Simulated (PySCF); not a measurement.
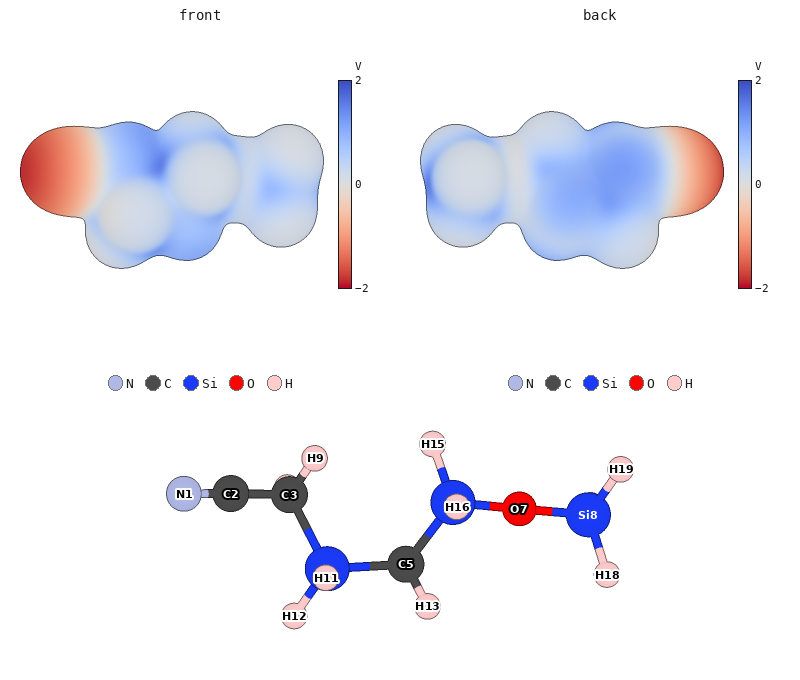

The picture shows: C$_{3}$H$_{11}$NOSi$_{3}$. The electrostatic potential painted on the density surface at 0.001 e/bohr³, seen from the front and from behind; the colour scale runs from red (negative) to blue (positive). The bare structure is drawn below in the same view.

Geometry: GFN2-xTB.

The calculation used PySCF 2.14.0, PBE0/pcSseg-1, SCF density, gas phase, non-relativistic.

Input file:

```
{"job": {"kind": "nmr", "xc": "PBE0", "basis": "pcSseg-1"}, "charge": 0, "multiplicity": 1}
N     -5.178520    -0.141566     0.491730
C     -4.085223     0.165807     0.347523
C     -2.716865     0.516701     0.156315
Si    -1.756531    -0.923348    -0.673821
C      0.059008    -0.398733    -0.796930
Si     0.910024     0.008621     0.852586
O      2.469163     0.318767     0.558755
Si     4.067461     0.512329     0.395297
H     -2.275711     0.748072     1.126380
H     -2.670264     1.414554    -0.461524
H     -1.916792    -2.121161     0.154709
H     -2.331717    -1.150745    -2.006344
H      0.608406    -1.203924    -1.283786
H      0.143540     0.460949    -1.462945
H      0.377221     1.234785     1.452370
H      0.856273    -1.124194     1.776358
H      4.239913     1.713385    -0.418859
H      4.569930    -0.685911    -0.274646
H      4.620879     0.664862     1.739142
```

Command:

```sh
OMP_NUM_THREADS=1 python probes_run.py task.json out
```

Where is the surface potential most negative and most positive?

The most negative region (about −1.8 V) lies over N1, the most positive (about +1.4 V) over Si4, Si6, Si8 and H9. N1 is a likely acceptor of a hydrogen bond.

How polar is the molecule by this calculation?

Its dipole moment is 4.94 D.

The PBE0/pcSseg-1 NMR shielding run behind this (19 atoms in its input) needed 39 s (wall time) on one thread of Intel Xeon 6975P-C, with a peak memory of 0.95 GiB. The host was shared with other jobs, which can slow a run.
